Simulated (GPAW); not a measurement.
# Band structure of CaSe

A single layer of CaSe with a hexagonal cell, flat, with a = 4.683 Å in the plane. The bands below were taken from an LDA calculation by GPAW (a plane-wave cutoff of 450 eV). Dots are the computed points. Zero is the top of the valence band.

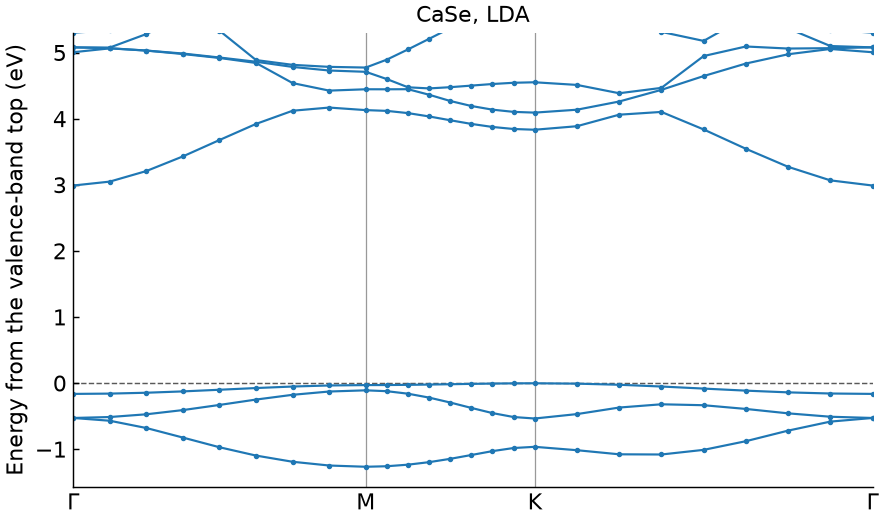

Along this path the valence-band top lies at K and the conduction-band bottom at Γ. That makes an indirect gap of 2.99 eV. Vertical transitions start at 3.15 eV, at Γ. The top valence bands (3 of them) reach down to −1.3 eV. LDA as a rule gives too small a gap, so the measured one is probably larger. Spin–orbit coupling isn't included.

Measured cost of this study's runs, whether or not they are used above (GPAW, LDA, CaSe, 2 atoms, cutoff 450 eV), all on 8 MPI ranks of Arm Neoverse V1, shared host:

| run | k-mesh | wall time |
| --- | --- | --- |
| SCF | 9×9×1 | 16 s |
| bands | – | 11 s |

Each time is that of one step. Some steps read the files of earlier runs, which need not all be listed here.
